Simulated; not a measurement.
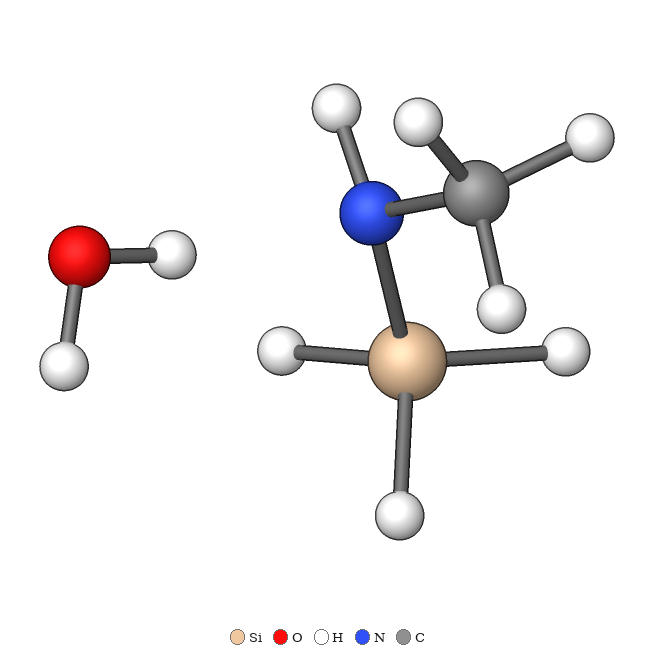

Harmonic vibrations computed with RKS PBE0-D4/def2-TZVP at a stationary point of the same level.

**How many imaginary frequencies does it have?**

A minimum: no imaginary frequency, and the lowest mode lies at 36 cm⁻¹.

**How many vibrational modes are there, and where do they lie?**

33 modes: 36, 60, 75, 133, 150, 187, 236, 363, 601, 641, 686, 704, 797, 922, 955, 977, 1100, 1130, 1151, 1400, 1460, 1489, 1512, 1649, 2187, 2225, 2244, 3019, 3091, 3122, 3588, 3609, 3919 cm⁻¹.

The PBE0-D4/def2-TZVP vibrational analysis behind this (13 atoms in its input) needed 2.5 min (wall time) on 4 threads (processor not recorded). The program was a development build.
